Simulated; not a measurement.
## AlNH3Cl: molecular dynamics (part 1 of 3)

AlNH3Cl, computed with RKS B3LYP-D4/def2-SVP.

It belongs to a series of runs on one base structure; here: dynamics from the highest image of the converged band. Figures and captions count atoms from 1; the log counts them from 0 in places.

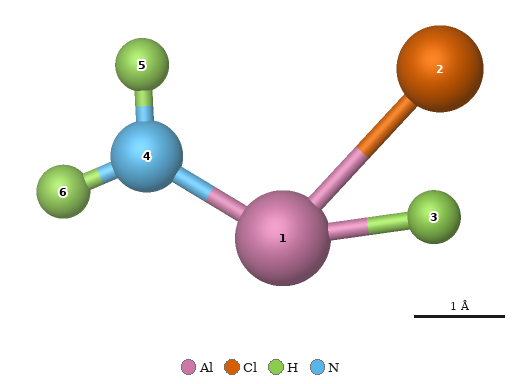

**Figure 1.** The structure as given in the input (ball-and-stick view, seen at an oblique angle; atoms are numbered from 1 in the order of the input). Sticks mark near contacts. Bond lengths as drawn: Al–Cl 2.59 Å, Al–H 1.71 Å, Al–N 1.78 Å and H–N 1.02 Å.

### The input
```yaml
crystal:
  periodic: [false, false, false]
  atoms:
    - { symbol: Al, position_ang: [0.322588, 0.315104, -0.785217] }
    - { symbol: Cl, position_ang: [0.872015, -0.442428, 1.626136] }
    - { symbol: H, position_ang: [1.641287, 0.157181, 0.289775] }
    - { symbol: "N", position_ang: [-1.43163, 0.050656, -0.868736] }
    - { symbol: H, position_ang: [-1.985108, -0.314349, -0.09583] }
    - { symbol: H, position_ang: [-2.027251, 0.233836, -1.671926] }
basis:
  gaussian: { orbitals: def2-SVP }
hamiltonian:
  xc: b3lyp
  dispersion: d4
md:
  timestep: 0.5
  n_steps: 200
  ensemble: nve
  temperature: 100.0
  initial_velocities: maxwell_boltzmann
  seed: 6570
```

Launch command:
```bash
dft run input.yaml --threads 1 --pin off --max-ram 2048MiB --backend cpu --events-out ev --progress --plain --runs-dir out
```

### Output
```
Engine: dft, aarch64-unknown-linux-gnu
Functional definition: B3LYP
  parameter a0 = 0.2
  parameter ax = 0.72
  parameter ac = 0.81
  exchange = (1 - a0 - ax)*slater_x + ax*b88_x + a0*exact_x
  correlation = (1 - ac)*vwn_rpa_c + ac*lyp_c
665 factors; integrals over basis functions are off by at most 4.9e-4 eV
mean field evaluation 1: about -20644.5155 eV, gradient 5.9e1 eV
mean field evaluation 2: about -20614.1670 eV, gradient 1.1e2 eV
mean field evaluation 4: about -20651.5295 eV, gradient 1.1e1 eV
mean field evaluation 8: about -20652.0493 eV, gradient 6.6e-1 eV
mean field evaluation 16: about -20652.0506 eV, gradient 3.2e-5 eV
mean field -20652.05058993 eV, -758.9488607174 hartree, gradient 3.2e-5 eV, S^2 0.000000; 0 other end points of the search recorded, 0 dependent functions left out
the calculation of the forces begins
reference -20652.05081168 eV, -758.9488688665 hartree; 20, 20 occupied and 45, 45 virtual orbitals, 665 factors
md step     0: t =     0.00 fs  T =   100.0 K  F+E_penalty+E_count = -20652.21649326 eV  E_kin = 0.051704 eV  conserved = -20652.16478926 eV  (27 SCF iters)
these checks for a lower state are left out or cut short: starts, cluster_reference, orbital_swaps, neighbouring_geometries, increment
665 factors; integrals over basis functions are off by at most 4.9e-4 eV
mean field -20652.05017942 eV, -758.9488456311 hartree, gradient 1.0e-5 eV, S^2 0.000000; 0 other end points of the search recorded, 0 dependent functions left out
the calculation of the forces begins
reference -20652.05040111 eV, -758.9488537784 hartree; 20, 20 occupied and 45, 45 virtual orbitals, 665 factors
md step     1: t =     0.50 fs  T =    98.4 K  F+E_penalty+E_count = -20652.21562908 eV  E_kin = 0.050856 eV  conserved = -20652.16477267 eV  (24 SCF iters)
[... from here on the SCF iterations and repeated set-up lines of each step are left out, up to the last step ...]
md step     2: t =     1.00 fs  T =    93.9 K  F+E_penalty+E_count = -20652.21328951 eV  E_kin = 0.048557 eV  conserved = -20652.16473206 eV  (24 SCF iters)
md step     3: t =     1.50 fs  T =    87.9 K  F+E_penalty+E_count = -20652.21010946 eV  E_kin = 0.045426 eV  conserved = -20652.16468393 eV  (24 SCF iters)
md step     4: t =     2.00 fs  T =    81.6 K  F+E_penalty+E_count = -20652.20684756 eV  E_kin = 0.042203 eV  conserved = -20652.16464498 eV  (24 SCF iters)
md step     5: t =     2.50 fs  T =    76.4 K  F+E_penalty+E_count = -20652.20412053 eV  E_kin = 0.039493 eV  conserved = -20652.16462717 eV  (24 SCF iters)
md step     6: t =     3.00 fs  T =    72.7 K  F+E_penalty+E_count = -20652.20221700 eV  E_kin = 0.037583 eV  conserved = -20652.16463354 eV  (24 SCF iters)
md step     7: t =     3.50 fs  T =    70.4 K  F+E_penalty+E_count = -20652.20104668 eV  E_kin = 0.036388 eV  conserved = -20652.16465818 eV  (24 SCF iters)
md step     8: t =     4.00 fs  T =    68.8 K  F+E_penalty+E_count = -20652.20023443 eV  E_kin = 0.035547 eV  conserved = -20652.16468768 eV  (23 SCF iters)
md step     9: t =     4.50 fs  T =    67.0 K  F+E_penalty+E_count = -20652.19933208 eV  E_kin = 0.034626 eV  conserved = -20652.16470570 eV  (24 SCF iters)
md step    10: t =     5.00 fs  T =    64.6 K  F+E_penalty+E_count = -20652.19807566 eV  E_kin = 0.033376 eV  conserved = -20652.16469918 eV  (25 SCF iters)
md step    11: t =     5.50 fs  T =    61.7 K  F+E_penalty+E_count = -20652.19658364 eV  E_kin = 0.031918 eV  conserved = -20652.16466577 eV  (24 SCF iters)
md step    12: t =     6.00 fs  T =    59.5 K  F+E_penalty+E_count = -20652.19538724 eV  E_kin = 0.030770 eV  conserved = -20652.16461732 eV  (24 SCF iters)
md step    13: t =     6.50 fs  T =    59.3 K  F+E_penalty+E_count = -20652.19524183 eV  E_kin = 0.030666 eV  conserved = -20652.16457623 eV  (24 SCF iters)
md step    14: t =     7.00 fs  T =    62.3 K  F+E_penalty+E_count = -20652.19678149 eV  E_kin = 0.032217 eV  conserved = -20652.16456419 eV  (24 SCF iters)
md step    15: t =     7.50 fs  T =    68.9 K  F+E_penalty+E_count = -20652.20018836 eV  E_kin = 0.035599 eV  conserved = -20652.16458957 eV  (25 SCF iters)
md step    16: t =     8.00 fs  T =    78.2 K  F+E_penalty+E_count = -20652.20506626 eV  E_kin = 0.040424 eV  conserved = -20652.16464200 eV  (24 SCF iters)
md step    17: t =     8.50 fs  T =    88.8 K  F+E_penalty+E_count = -20652.21059909 eV  E_kin = 0.045901 eV  conserved = -20652.16469828 eV  (24 SCF iters)
md step    18: t =     9.00 fs  T =    99.0 K  F+E_penalty+E_count = -20652.21590623 eV  E_kin = 0.051171 eV  conserved = -20652.16473513 eV  (25 SCF iters)
md step    19: t =     9.50 fs  T =   107.7 K  F+E_penalty+E_count = -20652.22040337 eV  E_kin = 0.055663 eV  conserved = -20652.16474017 eV  (25 SCF iters)
md step    20: t =    10.00 fs  T =   114.7 K  F+E_penalty+E_count = -20652.22400054 eV  E_kin = 0.059285 eV  conserved = -20652.16471511 eV  (25 SCF iters)
md step    21: t =    10.50 fs  T =   120.7 K  F+E_penalty+E_count = -20652.22708066 eV  E_kin = 0.062408 eV  conserved = -20652.16467258 eV  (25 SCF iters)
md step    22: t =    11.00 fs  T =   127.0 K  F+E_penalty+E_count = -20652.23030855 eV  E_kin = 0.065680 eV  conserved = -20652.16462866 eV  (28 SCF iters)
md step    23: t =    11.50 fs  T =   135.0 K  F+E_penalty+E_count = -20652.23437711 eV  E_kin = 0.069780 eV  conserved = -20652.16459707 eV  (26 SCF iters)
md step    24: t =    12.00 fs  T =   145.5 K  F+E_penalty+E_count = -20652.23979002 eV  E_kin = 0.075205 eV  conserved = -20652.16458487 eV  (26 SCF iters)
md step    25: t =    12.50 fs  T =   158.9 K  F+E_penalty+E_count = -20652.24675003 eV  E_kin = 0.082159 eV  conserved = -20652.16459067 eV  (26 SCF iters)
md step    26: t =    13.00 fs  T =   175.2 K  F+E_penalty+E_count = -20652.25518308 eV  E_kin = 0.090578 eV  conserved = -20652.16460474 eV  (25 SCF iters)
md step    27: t =    13.50 fs  T =   193.9 K  F+E_penalty+E_count = -20652.26489197 eV  E_kin = 0.100280 eV  conserved = -20652.16461212 eV  (26 SCF iters)
md step    28: t =    14.00 fs  T =   215.1 K  F+E_penalty+E_count = -20652.27579278 eV  E_kin = 0.111195 eV  conserved = -20652.16459765 eV  (26 SCF iters)
md step    29: t =    14.50 fs  T =   239.0 K  F+E_penalty+E_count = -20652.28815034 eV  E_kin = 0.123598 eV  conserved = -20652.16455268 eV  (26 SCF iters)
md step    30: t =    15.00 fs  T =   267.3 K  F+E_penalty+E_count = -20652.30270597 eV  E_kin = 0.138224 eV  conserved = -20652.16448150 eV  (25 SCF iters)
md step    31: t =    15.50 fs  T =   302.1 K  F+E_penalty+E_count = -20652.32060930 eV  E_kin = 0.156208 eV  conserved = -20652.16440143 eV  (26 SCF iters, 3 dispersion substeps)
md step    32: t =    16.00 fs  T =   345.8 K  F+E_penalty+E_count = -20652.34314968 eV  E_kin = 0.178814 eV  conserved = -20652.16433565 eV  (25 SCF iters, 3 dispersion substeps)
md step    33: t =    16.50 fs  T =   400.5 K  F+E_penalty+E_count = -20652.37139777 eV  E_kin = 0.207096 eV  conserved = -20652.16430162 eV  (26 SCF iters, 3 dispersion substeps)
md step    34: t =    17.00 fs  T =   467.3 K  F+E_penalty+E_count = -20652.40593900 eV  E_kin = 0.241638 eV  conserved = -20652.16430096 eV  (31 SCF iters, 3 dispersion substeps)
md step    35: t =    17.50 fs  T =   546.4 K  F+E_penalty+E_count = -20652.44684810 eV  E_kin = 0.282529 eV  conserved = -20652.16431914 eV  (31 SCF iters, 3 dispersion substeps)
md step    36: t =    18.00 fs  T =   637.4 K  F+E_penalty+E_count = -20652.49391281 eV  E_kin = 0.329579 eV  conserved = -20652.16433396 eV  (30 SCF iters, 3 dispersion substeps)
md step    37: t =    18.50 fs  T =   740.1 K  F+E_penalty+E_count = -20652.54697482 eV  E_kin = 0.382647 eV  conserved = -20652.16432784 eV  (30 SCF iters, 3 dispersion substeps)
md step    38: t =    19.00 fs  T =   854.7 K  F+E_penalty+E_count = -20652.60620479 eV  E_kin = 0.441909 eV  conserved = -20652.16429555 eV  (30 SCF iters, 3 dispersion substeps)
md step    39: t =    19.50 fs  T =   982.4 K  F+E_penalty+E_count = -20652.67219015 eV  E_kin = 0.507945 eV  conserved = -20652.16424518 eV  (30 SCF iters, 3 dispersion substeps)
md step    40: t =    20.00 fs  T =  1124.9 K  F+E_penalty+E_count = -20652.74581920 eV  E_kin = 0.581626 eV  conserved = -20652.16419356 eV  (29 SCF iters, 3 dispersion substeps)
md step    41: t =    20.50 fs  T =  1284.0 K  F+E_penalty+E_count = -20652.82802588 eV  E_kin = 0.663865 eV  conserved = -20652.16416088 eV  (29 SCF iters, 3 dispersion substeps)
md step    42: t =    21.00 fs  T =  1460.9 K  F+E_penalty+E_count = -20652.91948428 eV  E_kin = 0.755319 eV  conserved = -20652.16416565 eV  (30 SCF iters, 3 dispersion substeps)
md step    43: t =    21.50 fs  T =  1655.8 K  F+E_penalty+E_count = -20653.02033208 eV  E_kin = 0.856110 eV  conserved = -20652.16422162 eV  (28 SCF iters, 3 dispersion substeps)
md step    44: t =    22.00 fs  T =  1867.6 K  F+E_penalty+E_count = -20653.12997644 eV  E_kin = 0.965641 eV  conserved = -20652.16433526 eV  (29 SCF iters, 3 dispersion substeps)
md step    45: t =    22.50 fs  T =  2093.7 K  F+E_penalty+E_count = -20653.24702188 eV  E_kin = 1.082515 eV  conserved = -20652.16450727 eV  (28 SCF iters, 3 dispersion substeps)
md step    46: t =    23.00 fs  T =  2329.8 K  F+E_penalty+E_count = -20653.36931772 eV  E_kin = 1.204596 eV  conserved = -20652.16472182 eV  (28 SCF iters, 3 dispersion substeps)
md step    47: t =    23.50 fs  T =  2570.8 K  F+E_penalty+E_count = -20653.49415173 eV  E_kin = 1.329185 eV  conserved = -20652.16496676 eV  (28 SCF iters, 3 dispersion substeps)
md step    48: t =    24.00 fs  T =  2810.7 K  F+E_penalty+E_count = -20653.61848279 eV  E_kin = 1.453258 eV  conserved = -20652.16522505 eV  (27 SCF iters, 3 dispersion substeps)
md step    49: t =    24.50 fs  T =  3043.7 K  F+E_penalty+E_count = -20653.73919360 eV  E_kin = 1.573711 eV  conserved = -20652.16548253 eV  (27 SCF iters, 3 dispersion substeps)
md step    50: t =    25.00 fs  T =  3263.9 K  F+E_penalty+E_count = -20653.85327127 eV  E_kin = 1.687543 eV  conserved = -20652.16572847 eV  (28 SCF iters, 3 dispersion substeps)
md step    51: t =    25.50 fs  T =  3465.8 K  F+E_penalty+E_count = -20653.95790710 eV  E_kin = 1.791947 eV  conserved = -20652.16596028 eV  (28 SCF iters, 3 dispersion substeps)
md step    52: t =    26.00 fs  T =  3644.6 K  F+E_penalty+E_count = -20654.05054768 eV  E_kin = 1.884383 eV  conserved = -20652.16616462 eV  (28 SCF iters, 3 dispersion substeps)
md step    53: t =    26.50 fs  T =  3796.0 K  F+E_penalty+E_count = -20654.12902732 eV  E_kin = 1.962704 eV  conserved = -20652.16632374 eV  (28 SCF iters, 3 dispersion substeps)
md step    54: t =    27.00 fs  T =  3917.2 K  F+E_penalty+E_count = -20654.19178349 eV  E_kin = 2.025362 eV  conserved = -20652.16642157 eV  (28 SCF iters, 3 dispersion substeps)
md step    55: t =    27.50 fs  T =  4006.7 K  F+E_penalty+E_count = -20654.23808862 eV  E_kin = 2.071640 eV  conserved = -20652.16644884 eV  (28 SCF iters, 5 dispersion substeps)
md step    56: t =    28.00 fs  T =  4065.1 K  F+E_penalty+E_count = -20654.26820114 eV  E_kin = 2.101795 eV  conserved = -20652.16640634 eV  (28 SCF iters, 5 dispersion substeps)
md step    57: t =    28.50 fs  T =  4094.5 K  F+E_penalty+E_count = -20654.28332964 eV  E_kin = 2.117022 eV  conserved = -20652.16630729 eV  (28 SCF iters, 5 dispersion substeps)
md step    58: t =    29.00 fs  T =  4098.8 K  F+E_penalty+E_count = -20654.28539455 eV  E_kin = 2.119221 eV  conserved = -20652.16617315 eV  (28 SCF iters, 5 dispersion substeps)
md step    59: t =    29.50 fs  T =  4082.2 K  F+E_penalty+E_count = -20654.27666420 eV  E_kin = 2.110640 eV  conserved = -20652.16602451 eV  (28 SCF iters, 5 dispersion substeps)
md step    60: t =    30.00 fs  T =  4049.1 K  F+E_penalty+E_count = -20654.25942379 eV  E_kin = 2.093545 eV  conserved = -20652.16587924 eV  (28 SCF iters, 5 dispersion substeps)
md step    61: t =    30.50 fs  T =  4003.6 K  F+E_penalty+E_count = -20654.23576111 eV  E_kin = 2.070011 eV  conserved = -20652.16575039 eV  (28 SCF iters, 5 dispersion substeps)
md step    62: t =    31.00 fs  T =  3949.0 K  F+E_penalty+E_count = -20654.20743603 eV  E_kin = 2.041792 eV  conserved = -20652.16564439 eV  (28 SCF iters, 5 dispersion substeps)
md step    63: t =    31.50 fs  T =  3888.0 K  F+E_penalty+E_count = -20654.17582217 eV  E_kin = 2.010264 eV  conserved = -20652.16555800 eV  (28 SCF iters, 5 dispersion substeps)
md step    64: t =    32.00 fs  T =  3822.8 K  F+E_penalty+E_count = -20654.14200964 eV  E_kin = 1.976526 eV  conserved = -20652.16548401 eV  (26 SCF iters, 5 dispersion substeps)
md step    65: t =    32.50 fs  T =  3755.2 K  F+E_penalty+E_count = -20654.10699988 eV  E_kin = 1.941586 eV  conserved = -20652.16541396 eV  (28 SCF iters, 3 dispersion substeps)
md step    66: t =    33.00 fs  T =  3687.3 K  F+E_penalty+E_count = -20654.07183949 eV  E_kin = 1.906497 eV  conserved = -20652.16534241 eV  (28 SCF iters, 3 dispersion substeps)
md step    67: t =    33.50 fs  T =  3621.3 K  F+E_penalty+E_count = -20654.03764542 eV  E_kin = 1.872377 eV  conserved = -20652.16526842 eV  (28 SCF iters, 3 dispersion substeps)
md step    68: t =    34.00 fs  T =  3559.4 K  F+E_penalty+E_count = -20654.00556781 eV  E_kin = 1.840369 eV  conserved = -20652.16519831 eV  (28 SCF iters, 3 dispersion substeps)
md step    69: t =    34.50 fs  T =  3503.7 K  F+E_penalty+E_count = -20653.97667626 eV  E_kin = 1.811533 eV  conserved = -20652.16514373 eV  (28 SCF iters, 3 dispersion substeps)
md step    70: t =    35.00 fs  T =  3455.6 K  F+E_penalty+E_count = -20653.95178143 eV  E_kin = 1.786665 eV  conserved = -20652.16511663 eV  (28 SCF iters, 3 dispersion substeps)
md step    71: t =    35.50 fs  T =  3415.9 K  F+E_penalty+E_count = -20653.93125972 eV  E_kin = 1.766137 eV  conserved = -20652.16512272 eV  (28 SCF iters, 3 dispersion substeps)
md step    72: t =    36.00 fs  T =  3384.3 K  F+E_penalty+E_count = -20653.91496822 eV  E_kin = 1.749809 eV  conserved = -20652.16515890 eV  (28 SCF iters, 3 dispersion substeps)
md step    73: t =    36.50 fs  T =  3359.6 K  F+E_penalty+E_count = -20653.90228554 eV  E_kin = 1.737070 eV  conserved = -20652.16521597 eV  (28 SCF iters, 3 dispersion substeps)
md step    74: t =    37.00 fs  T =  3340.1 K  F+E_penalty+E_count = -20653.89224278 eV  E_kin = 1.726959 eV  conserved = -20652.16528368 eV  (28 SCF iters, 3 dispersion substeps)
md step    75: t =    37.50 fs  T =  3323.4 K  F+E_penalty+E_count = -20653.88367904 eV  E_kin = 1.718324 eV  conserved = -20652.16535536 eV  (28 SCF iters, 3 dispersion substeps)
md step    76: t =    38.00 fs  T =  3307.2 K  F+E_penalty+E_count = -20653.87539012 eV  E_kin = 1.709962 eV  conserved = -20652.16542779 eV  (28 SCF iters, 3 dispersion substeps)
md step    77: t =    38.50 fs  T =  3289.5 K  F+E_penalty+E_count = -20653.86629225 eV  E_kin = 1.700791 eV  conserved = -20652.16550162 eV  (29 SCF iters, 3 dispersion substeps)
md step    78: t =    39.00 fs  T =  3268.5 K  F+E_penalty+E_count = -20653.85553976 eV  E_kin = 1.689958 eV  conserved = -20652.16558165 eV  (28 SCF iters, 3 dispersion substeps)
md step    79: t =    39.50 fs  T =  3243.0 K  F+E_penalty+E_count = -20653.84245593 eV  E_kin = 1.676781 eV  conserved = -20652.16567503 eV  (28 SCF iters, 3 dispersion substeps)
md step    80: t =    40.00 fs  T =  3211.6 K  F+E_penalty+E_count = -20653.82633330 eV  E_kin = 1.660544 eV  conserved = -20652.16578905 eV  (28 SCF iters, 3 dispersion substeps)
md step    81: t =    40.50 fs  T =  3172.4 K  F+E_penalty+E_count = -20653.80618400 eV  E_kin = 1.640254 eV  conserved = -20652.16592996 eV  (28 SCF iters, 3 dispersion substeps)
md step    82: t =    41.00 fs  T =  3122.2 K  F+E_penalty+E_count = -20653.78041741 eV  E_kin = 1.614322 eV  conserved = -20652.16609541 eV  (28 SCF iters, 3 dispersion substeps)
md step    83: t =    41.50 fs  T =  3056.9 K  F+E_penalty+E_count = -20653.74680371 eV  E_kin = 1.580536 eV  conserved = -20652.16626777 eV  (27 SCF iters, 3 dispersion substeps)
md step    84: t =    42.00 fs  T =  2971.7 K  F+E_penalty+E_count = -20653.70292474 eV  E_kin = 1.536506 eV  conserved = -20652.16641882 eV  (28 SCF iters, 3 dispersion substeps)
md step    85: t =    42.50 fs  T =  2863.0 K  F+E_penalty+E_count = -20653.64681099 eV  E_kin = 1.480296 eV  conserved = -20652.16651491 eV  (28 SCF iters, 3 dispersion substeps)
md step    86: t =    43.00 fs  T =  2729.1 K  F+E_penalty+E_count = -20653.57755102 eV  E_kin = 1.411031 eV  conserved = -20652.16652014 eV  (28 SCF iters, 3 dispersion substeps)
md step    87: t =    43.50 fs  T =  2571.3 K  F+E_penalty+E_count = -20653.49586143 eV  E_kin = 1.329464 eV  conserved = -20652.16639719 eV  (28 SCF iters, 3 dispersion substeps)
md step    88: t =    44.00 fs  T =  2395.4 K  F+E_penalty+E_count = -20653.40464964 eV  E_kin = 1.238542 eV  conserved = -20652.16610773 eV  (28 SCF iters, 3 dispersion substeps)
md step    89: t =    44.50 fs  T =  2212.5 K  F+E_penalty+E_count = -20653.30954955 eV  E_kin = 1.143927 eV  conserved = -20652.16562218 eV  (28 SCF iters, 3 dispersion substeps)
md step    90: t =    45.00 fs  T =  2039.1 K  F+E_penalty+E_count = -20653.21925755 eV  E_kin = 1.054309 eV  conserved = -20652.16494806 eV  (28 SCF iters, 3 dispersion substeps)
md step    91: t =    45.50 fs  T =  1897.6 K  F+E_penalty+E_count = -20653.14528537 eV  E_kin = 0.981127 eV  conserved = -20652.16415881 eV  (28 SCF iters, 3 dispersion substeps)
md step    92: t =    46.00 fs  T =  1812.7 K  F+E_penalty+E_count = -20653.10066185 eV  E_kin = 0.937242 eV  conserved = -20652.16341986 eV  (28 SCF iters, 3 dispersion substeps)
md step    93: t =    46.50 fs  T =  1807.1 K  F+E_penalty+E_count = -20653.09729563 eV  E_kin = 0.934331 eV  conserved = -20652.16296468 eV  (28 SCF iters, 3 dispersion substeps)
md step    94: t =    47.00 fs  T =  1894.3 K  F+E_penalty+E_count = -20653.14243028 eV  E_kin = 0.979423 eV  conserved = -20652.16300711 eV  (28 SCF iters, 3 dispersion substeps)
md step    95: t =    47.50 fs  T =  2073.1 K  F+E_penalty+E_count = -20653.23551242 eV  E_kin = 1.071885 eV  conserved = -20652.16362740 eV  (27 SCF iters, 3 dispersion substeps)
md step    96: t =    48.00 fs  T =  2325.5 K  F+E_penalty+E_count = -20653.36710306 eV  E_kin = 1.202393 eV  conserved = -20652.16471009 eV  (28 SCF iters, 3 dispersion substeps)
md step    97: t =    48.50 fs  T =  2620.1 K  F+E_penalty+E_count = -20653.52066317 eV  E_kin = 1.354675 eV  conserved = -20652.16598817 eV  (28 SCF iters, 5 dispersion substeps)
md step    98: t =    49.00 fs  T =  2919.3 K  F+E_penalty+E_count = -20653.67653734 eV  E_kin = 1.509374 eV  conserved = -20652.16716319 eV  (28 SCF iters, 5 dispersion substeps)
md step    99: t =    49.50 fs  T =  3188.1 K  F+E_penalty+E_count = -20653.81640121 eV  E_kin = 1.648384 eV  conserved = -20652.16801682 eV  (28 SCF iters, 5 dispersion substeps)
md step   100: t =    50.00 fs  T =  3400.3 K  F+E_penalty+E_count = -20653.92654394 eV  E_kin = 1.758084 eV  conserved = -20652.16846025 eV  (28 SCF iters, 5 dispersion substeps)
md step   101: t =    50.50 fs  T =  3540.8 K  F+E_penalty+E_count = -20653.99925821 eV  E_kin = 1.830740 eV  conserved = -20652.16851823 eV  (28 SCF iters, 5 dispersion substeps)
md step   102: t =    51.00 fs  T =  3605.7 K  F+E_penalty+E_count = -20654.03257858 eV  E_kin = 1.864301 eV  conserved = -20652.16827793 eV  (28 SCF iters, 5 dispersion substeps)
md step   103: t =    51.50 fs  T =  3599.8 K  F+E_penalty+E_count = -20654.02909664 eV  E_kin = 1.861258 eV  conserved = -20652.16783897 eV  (25 SCF iters, 5 dispersion substeps)
md step   104: t =    52.00 fs  T =  3534.1 K  F+E_penalty+E_count = -20653.99454836 eV  E_kin = 1.827252 eV  conserved = -20652.16729622 eV  (28 SCF iters, 5 dispersion substeps)
md step   105: t =    52.50 fs  T =  3422.9 K  F+E_penalty+E_count = -20653.93650855 eV  E_kin = 1.769781 eV  conserved = -20652.16672793 eV  (28 SCF iters, 5 dispersion substeps)
md step   106: t =    53.00 fs  T =  3282.3 K  F+E_penalty+E_count = -20653.86329577 eV  E_kin = 1.697098 eV  conserved = -20652.16619797 eV  (28 SCF iters, 5 dispersion substeps)
```

The B3LYP-D4/def2-SVP dynamics run behind this (6 atoms in its input) took 5.8 min of wall time on one thread of Arm Neoverse V2, with a peak memory of 0.11 GiB. The host was shared with other jobs. The program was a development build.
